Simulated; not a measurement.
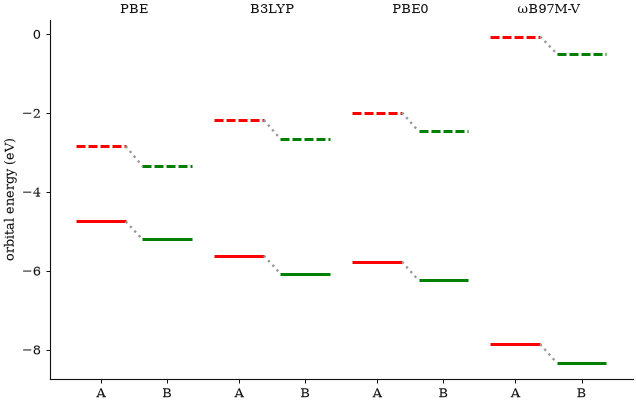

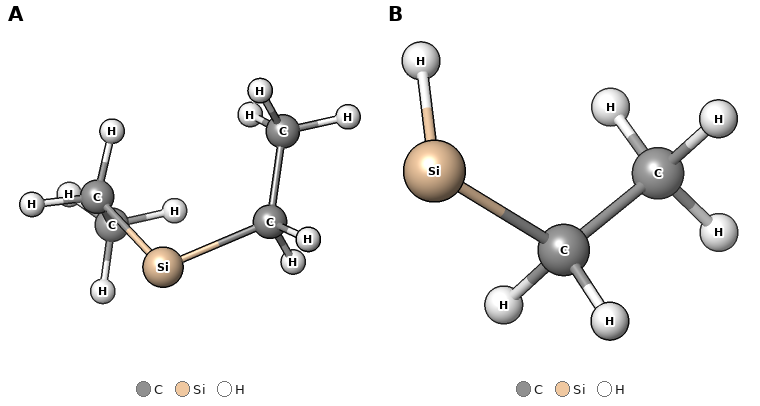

One change: A, C₄H₁₀Si (SMILES CC[Si]CC), becomes B, C₂H₆Si (SMILES CC[SiH]). C₂H₅ on Si is replaced by H. HOMO (solid) and LUMO (dashed) computed in def2-TZVPP at PBE0-D4/def2-TZVP geometries, both minima by their frequencies, gas phase.

### What does the change do to HOMO and LUMO?

PBE: the HOMO falls by 0.45 eV, the LUMO falls by 0.50 eV, and the separation goes from 1.91 to 1.86 eV. B3LYP: the HOMO falls by 0.46 eV, the LUMO falls by 0.48 eV, and the separation goes from 3.44 to 3.42 eV. PBE0: the HOMO falls by 0.47 eV, the LUMO falls by 0.48 eV, and the separation goes from 3.79 to 3.78 eV. ωB97M-V: the HOMO falls by 0.47 eV, the LUMO falls by 0.43 eV, and the separation goes from 7.80 to 7.84 eV.

### Do the functionals agree on the effect?

They agree on the direction for both levels; the HOMO shift lies between −0.47 and −0.45 eV and the LUMO shift between −0.50 and −0.43 eV, while the separations themselves differ by up to 6.0 eV between functionals.

Known limits of this run: one conformer of each flexible molecule.
